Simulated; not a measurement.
# C4H9Al: what the fields show

Input file:

```
basis:
  gaussian:
    orbitals: def2-SVPD
crystal:
  periodic: [false, false, false]
  atoms:
    - {symbol: C, position_ang: [1.055588, -0.542032, 0.445007]}
    - {symbol: C, position_ang: [0.865987, -1.904796, 0.686584]}
    - {symbol: C, position_ang: [0.001695, -2.336907, 1.835610]}
    - {symbol: C, position_ang: [1.195447, -2.875634, -0.314407]}
    - {symbol: Al, position_ang: [-0.103002, -1.496408, -1.219466]}
    - {symbol: H, position_ang: [0.683090, 0.198282, 1.155631]}
    - {symbol: H, position_ang: [1.848018, -0.212129, -0.235924]}
    - {symbol: H, position_ang: [-0.532878, -1.494383, 2.293441]}
    - {symbol: H, position_ang: [-0.726731, -3.100905, 1.527597]}
    - {symbol: H, position_ang: [0.653971, -2.792239, 2.598357]}
    - {symbol: H, position_ang: [0.971604, -3.924664, -0.106403]}
    - {symbol: H, position_ang: [2.102281, -2.705563, -0.907732]}
    - {symbol: H, position_ang: [-1.655587, -1.658549, -0.931409]}
    - {symbol: H, position_ang: [0.557476, -0.883605, -2.523893]}
hamiltonian:
  xc: pbe0
output: {forces: true, orbitals: {seedname: orbitals}}
```

Launched as:

```sh
dft run input.yaml --threads 2 --pin off --max-ram 4350MiB --events-out events.jsonl --progress --plain --runs-dir runs
```

Geometry: PBE0-D3(BJ)/def2-SVP.

The calculation used isolated molecule in a Gaussian basis; Kohn-Sham density functional theory, functional PBE0.

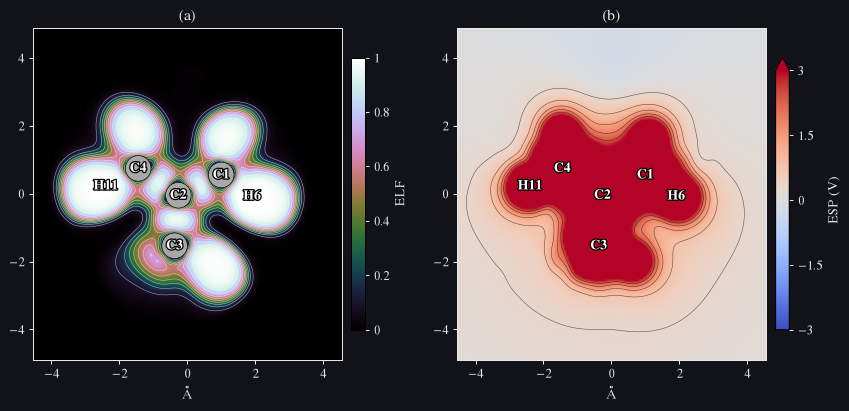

Figure 1. (a) ELF; (b) electrostatic potential on the plane of atoms C2, C1 and H6. Grey discs cover the atomic cores in the ELF map.

**What do the fields say about this system?**

- The section cuts through C and H sites.
- C–C (1.40 Å): the ELF peaks at about 0.95 between the atoms (localised, covalent bonding).
- C–H (1.09 Å): the ELF climbs to about 1 towards the hydrogen, as it does in any bond to H: an ordinary covalent bond to hydrogen.
- C–C (1.50 Å): the ELF peaks at about 0.95 between the atoms; a shared electron pair.
- The potential has no marked negative region in this plane.

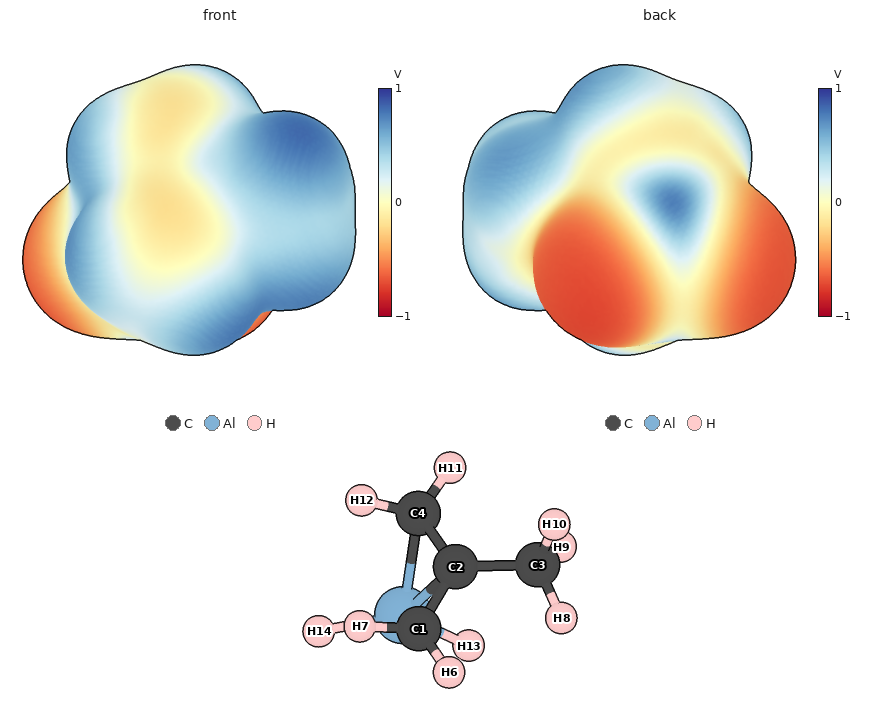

Figure 2. The molecular electrostatic potential painted on the density surface at 0.001 e/bohr³, seen from the front and from behind; red is negative and blue positive. The bare structure is drawn below in the same view.

**Which sites attract a positive test charge, and which a negative one?**

A positive charge is drawn to the negative regions and a negative charge to the positive ones. The most negative region (about −0.7 V) lies over H13 and H14, the most positive (about +0.8 V) over H6 and H10.

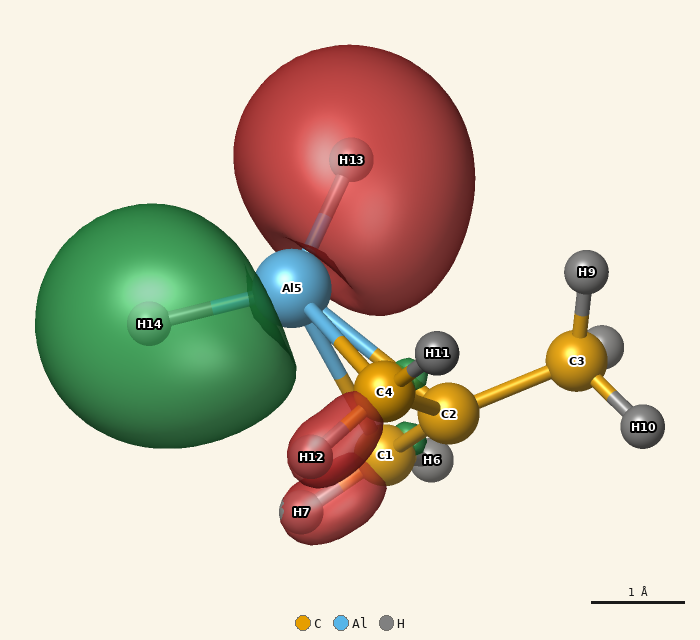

Figure 3. The HOMO−1 at ±0.08 Å⁻³ᐟ² (green and red are the two phases), seen from one side.

**Describe this orbital and give its energy.**

Its weight (Hirshfeld) is mainly on Al5 (about 35 %), H14 (about 30 %) and H13 (about 30 %). Its energy is −8.02 eV.

The run behind this (14 atoms in its input) needed 6.3 s of wall time on 2 threads of Intel Xeon Platinum 8488C (Sapphire Rapids). The host was shared with other jobs. The program was a development build.
